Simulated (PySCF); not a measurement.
**CH5FN2Si: geometry relaxation**

- system: CH5FN2Si
- method: PBE0-D3(BJ)/def2-SVP geometry optimisation, gas phase (PySCF 2.14.0)

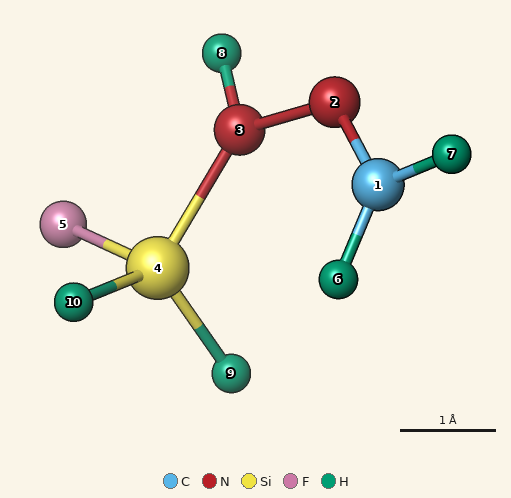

**Figure 1.** The input geometry (ball-and-stick view, seen at a tilt; atoms are numbered from 1 in the order of the input).

### Key numbers

```csv
quantity,value
outcome,converged
total energy,−539.306513 hartree
dipole moment,1.05 D
point group,C1
hardware,"1 CPU thread, shared host"
wall time,24 s
peak memory,0.41 GiB
```

### Input file
```
{"job": {"xc": "PBE0", "basis": "def2-SVP", "d3": "d3bj", "grid": 1, "shake": 0.01, "kind": "geom"}, "charge": 0, "multiplicity": 1}
C      1.852240     0.064060     0.025230
N      1.081270     0.281250    -0.979000
N     -0.268620     0.194660    -0.884100
Si    -1.235320    -0.175050     0.469600
F     -2.714390    -0.091880    -0.236430
H      1.466920    -0.155140     1.016060
H      2.901920     0.173360    -0.134610
H     -0.666230     0.389180    -1.776090
H     -1.121190    -1.541980     0.958310
H     -1.246170     0.840600     1.519970
```

The first line tells a small driver script what to run in PySCF; the rest is the geometry in Å.

Command:
```bash
OMP_NUM_THREADS=1 python <driver script> task.json out
```

### Log
```
step   0  E = -539.30044204  max force = 0.044250
step   1  E = -539.30580592  max force = 0.009411
step   2  E = -539.30636911  max force = 0.004091
step   3  E = -539.30639761  max force = 0.003435
step   4  E = -539.30649397  max force = 0.001174
step   5  E = -539.30650303  max force = 0.000693
step   6  E = -539.30651287  max force = 0.000279
optimisation converged
```

### Trajectory as extended XYZ (Å, eV, eV/Å), 7 frames, from step=0 to step=6
```
10
Properties=species:S:1:pos:R:3:forces:R:3 step=0 energy=-14675.11251
C     1.8522    0.0641    0.0252   -1.7255   0.3677  -0.9719
N     1.0813    0.2812   -0.9790    0.3676  -0.1414   0.1265
N    -0.2686    0.1947   -0.8841    2.2754   0.0956   0.1272
Si   -1.2353   -0.1751    0.4696   -2.0204   0.0545  -0.3869
F    -2.7144   -0.0919   -0.2364    0.2311  -0.0252   0.2275
H     1.4669   -0.1551    1.0161   -0.0458  -0.2466   0.7199
H     2.9019    0.1734   -0.1346    0.9668   0.0168  -0.0415
H    -0.6662    0.3892   -1.7761   -0.7148   0.1261  -0.6457
H    -1.1212   -1.5420    0.9583    0.3628  -0.5078   0.3626
H    -1.2462    0.8406    1.5200    0.3028   0.2602   0.4824
10
Properties=species:S:1:pos:R:3:forces:R:3 step=1 energy=-14675.25847
C     1.7738    0.2882    0.1276    0.4839  -0.1464   0.2832
N     1.1247    0.3012   -0.9635   -0.2421   0.0947  -0.2303
N    -0.1986    0.0731   -0.9575   -0.3089   0.1582  -0.2291
Si   -1.2776   -0.2846    0.3685    0.3301  -0.0809   0.1830
F    -2.7449   -0.2868   -0.3141   -0.0234  -0.0051  -0.0432
H     1.3395    0.0893    1.1273   -0.0086   0.0269  -0.1066
H     2.8580    0.4563    0.0674   -0.1761   0.0112   0.0785
H    -0.6247    0.2219   -1.8701    0.1521  -0.0849   0.0641
H    -0.9762   -1.6227    0.9437   -0.1073  -0.0431   0.0150
H    -1.2155    0.7380    1.4467   -0.0997   0.0693  -0.0145
10
Properties=species:S:1:pos:R:3:forces:R:3 step=2 energy=-14675.27379
C     1.7810    0.2580    0.1226   -0.2104  -0.0411  -0.0213
N     1.1170    0.3559   -0.9613    0.0828   0.0875  -0.1345
N    -0.2032    0.1049   -0.9664    0.0615   0.0276   0.1097
Si   -1.2564   -0.2681    0.3784    0.0227  -0.0674   0.0589
F    -2.7164   -0.3380   -0.3184   -0.0796  -0.0134  -0.0487
H     1.3242   -0.0444    1.0823    0.0876   0.0181   0.0879
H     2.8515    0.4828    0.1053   -0.0395  -0.0334  -0.0237
H    -0.6205    0.2212   -1.8846    0.0528   0.0014   0.0105
H    -0.9487   -1.5888    0.9923   -0.0134   0.0031   0.0014
H    -1.2701    0.7904    1.4257    0.0356   0.0174  -0.0404
10
Properties=species:S:1:pos:R:3:forces:R:3 step=3 energy=-14675.27457
C     1.7869    0.2553    0.1243    0.0880   0.0854  -0.0861
N     1.1168    0.3759   -0.9544    0.0292  -0.1222   0.1766
N    -0.2009    0.1165   -0.9511   -0.0322   0.0434  -0.0055
Si   -1.2699   -0.2724    0.3777   -0.0134  -0.0138  -0.0055
F    -2.7174   -0.3565   -0.3474   -0.0236  -0.0053  -0.0177
H     1.3766   -0.0471    1.1049   -0.1040  -0.0274  -0.0405
H     2.8565    0.4695    0.0780    0.0622   0.0239   0.0166
H    -0.6081    0.2271   -1.8732   -0.0593   0.0066  -0.0146
H    -0.9716   -1.5902    1.0028    0.0130   0.0127  -0.0085
H    -1.3105    0.7955    1.4143    0.0400  -0.0034  -0.0148
10
Properties=species:S:1:pos:R:3:forces:R:3 step=4 energy=-14675.27719
C     1.7819    0.2562    0.1270    0.0015   0.0322   0.0044
N     1.1182    0.3713   -0.9549    0.0140  -0.0604   0.0099
N    -0.2006    0.1152   -0.9567   -0.0061   0.0374  -0.0024
Si   -1.2643   -0.2729    0.3756   -0.0136  -0.0095  -0.0062
F    -2.7175   -0.3530   -0.3397    0.0001  -0.0044  -0.0027
H     1.3454   -0.0437    1.0975   -0.0034  -0.0137  -0.0008
H     2.8539    0.4674    0.0964    0.0067   0.0117   0.0061
H    -0.6109    0.2282   -1.8778   -0.0092   0.0041  -0.0020
H    -0.9606   -1.5906    0.9973   -0.0028   0.0031  -0.0040
H    -1.2872    0.7957    1.4114    0.0128  -0.0004  -0.0022
10
Properties=species:S:1:pos:R:3:forces:R:3 step=5 energy=-14675.27744
C     1.7797    0.2571    0.1332    0.0141  -0.0038   0.0060
N     1.1218    0.3598   -0.9534   -0.0214   0.0356   0.0000
N    -0.1987    0.1114   -0.9599    0.0053  -0.0057   0.0030
Si   -1.2649   -0.2737    0.3711   -0.0022  -0.0049  -0.0043
F    -2.7196   -0.3432   -0.3423    0.0044  -0.0001  -0.0008
H     1.3412   -0.0423    1.1031   -0.0087   0.0111  -0.0020
H     2.8501    0.4785    0.1073    0.0016  -0.0214   0.0010
H    -0.6078    0.2280   -1.8813    0.0129  -0.0095  -0.0012
H    -0.9682   -1.5945    0.9889   -0.0054  -0.0019  -0.0012
H    -1.2751    0.7926    1.4094   -0.0006   0.0006  -0.0004
10
Properties=species:S:1:pos:R:3:forces:R:3 step=6 energy=-14675.27771
C     1.7797    0.2591    0.1375   -0.0066  -0.0120   0.0025
N     1.1241    0.3605   -0.9507   -0.0018   0.0042  -0.0060
N    -0.1965    0.1132   -0.9597    0.0043   0.0143   0.0055
Si   -1.2659   -0.2748    0.3680    0.0001   0.0014  -0.0019
F    -2.7191   -0.3426   -0.3486    0.0040   0.0021  -0.0019
H     1.3354   -0.0314    1.1074    0.0022   0.0010   0.0028
H     2.8526    0.4679    0.1124   -0.0038   0.0013   0.0028
H    -0.6030    0.2296   -1.8823    0.0084  -0.0094  -0.0022
H    -0.9720   -1.5972    0.9838   -0.0015  -0.0018  -0.0023
H    -1.2767    0.7896    1.4082   -0.0053  -0.0012   0.0008
```

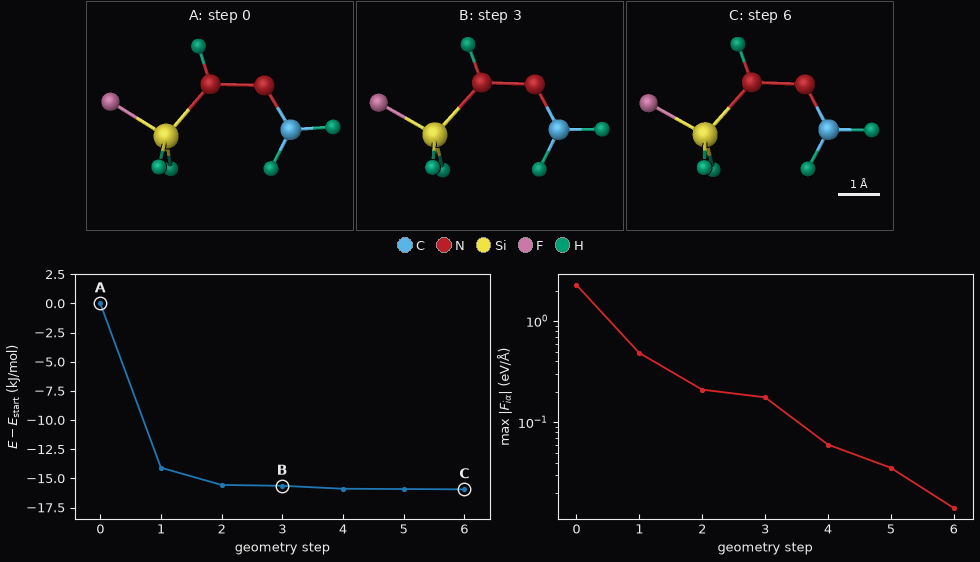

**Figure 2.** Frames of the relaxation (ball-and-stick view, seen at a tilt) above the curves, on which the letters mark them (steps are counted from 0).

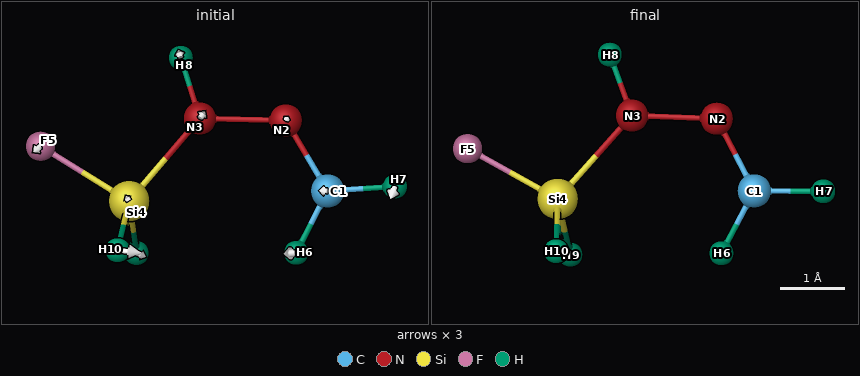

**Figure 3.** Before (left) and after (right) the relaxation, at one scale (ball-and-stick view, seen at a tilt). The white arrows give the displacements, magnified 3 times. The atom that moves furthest after the best rigid fit is H10 (0.14 Å). Largest moves by element: H 0.14 Å, F 0.07 Å, N 0.06 Å, C 0.06 Å, Si 0.04 Å. Among the contacts that change: N3–Si4 1.704 → 1.748 Å, Si4–H10 1.461 → 1.488 Å, C1–H7 1.067 → 1.093 Å, C1–H6 1.085 → 1.106 Å. Among the angles that change: H9–Si4–H10 114.3° → 110.4°, F5–Si4–H10 105.5° → 109.4°, Si4–N3–H8 121.8° → 118.1°. The energy falls by 15.9 kJ/mol in 6 geometry steps. The largest force component goes from 2.3 to 0.014 eV/Å. (Atoms are counted from 1 in the order of the input.)

Hardware: one thread of Arm Neoverse V1. The machine was shared with other jobs.
